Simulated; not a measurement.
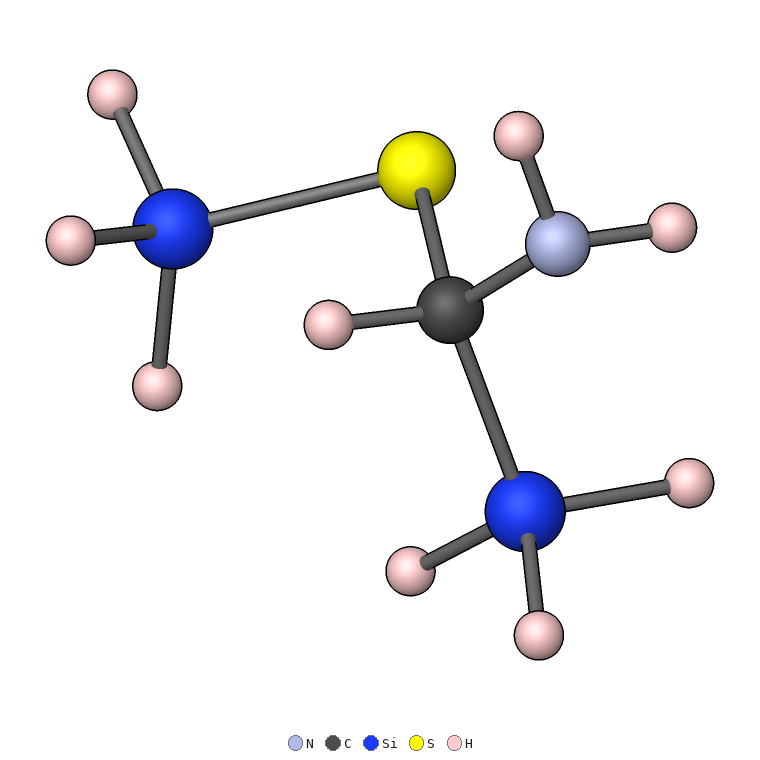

Source: calculation with the program.

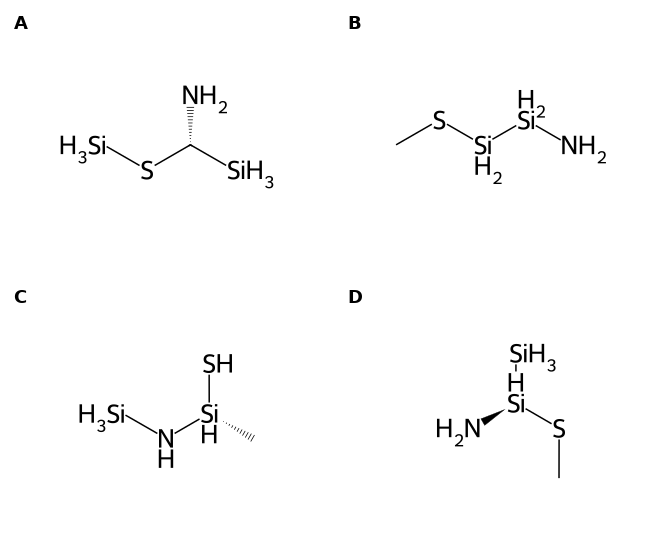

### The first picture shows one of the molecules drawn in the second. Which?

A, `N[C@H]([SiH3])S[SiH3]`.

Cost: 4 timed runs behind this took 23 to 92 s of wall time each, on 2 threads of AMD EPYC 7R13, plus one NVIDIA H100 GPU for one of the runs. Shared hosts and GPUs; development build.
